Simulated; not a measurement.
System: Hf₃TiO₈, space group Cmmm (No. 65) (cell built by us, not taken from a database).

Structure:
```
CELL_PARAMETERS angstrom
3.38019 -3.37367 0.00000
3.38019 3.37367 0.00000
0.00000 0.00000 6.31733
ATOMIC_POSITIONS crystal
Hf 0.50000 0.50000 0.24545
Ti 0.00000 0.00000 0.00000
O 0.19076 0.19076 0.23823
O 0.80924 0.80924 0.23823
O 0.70478 0.29522 0.00000
O 0.29522 0.70478 0.00000
Hf 0.50000 0.50000 0.75455
Hf 0.00000 0.00000 0.50000
O 0.19076 0.19076 0.76177
O 0.80924 0.80924 0.76177
O 0.69447 0.30553 0.50000
O 0.30553 0.69447 0.50000
```

Computed with an electronic-structure code: Born effective charges by linear response at the zone centre, in units of the proton charge, Cartesian axes of the given cell; DFT, r2SCAN, plane waves, PAW. Level: r2SCAN, no spin polarisation.

- periodic directions: 3
- potentials: PAW
- wave cutoff: 500 eV
- k mesh: 4×4×4

Predict the mean Born effective charge of each atom. The cases: Hf 1; Ti; O 1; O 2; O 3; O 4; Hf 2; Hf 3; O 5; O 6; O 7; O 8.

The largest in size is that of Ti, 6.01 e, and the charges add up to 0.00 e. O 3 and O 4 are equally anisotropic; for O 3: its diagonal components run from −4.64 to −1.30 e. The Born charge xx, in e, is 6.167 for Hf 1, 5.061 for Ti, −4.026 for O 1, −4.026 for O 2, −1.305 for O 3, −1.305 for O 4, 6.167 for Hf 2, 4.060 for Hf 3, −4.026 for O 5, −4.026 for O 6, −1.371 for O 7 and −1.371 for O 8. The Born charge zz, in e, is 6.057 for Hf 1, 6.493 for Ti, −3.362 for O 1, −3.362 for O 2, −2.829 for O 3, −2.829 for O 4, 6.057 for Hf 2, 7.048 for Hf 3, −3.362 for O 5, −3.362 for O 6, −3.274 for O 7 and −3.274 for O 8.

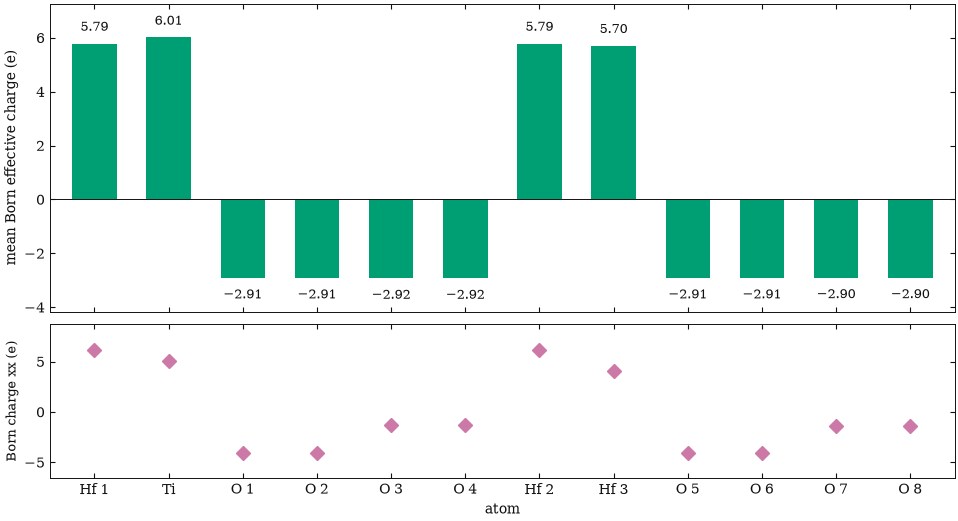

Limits of the calculation: empty bands loosely converged; reference bands not vouched for.

The run behind this (12 atoms in its input) needed 1.7 min of wall time on one NVIDIA H100 GPU, with 2 threads of AMD EPYC 7R13 (Zen 3). The host was shared with other jobs. The program was a development build.
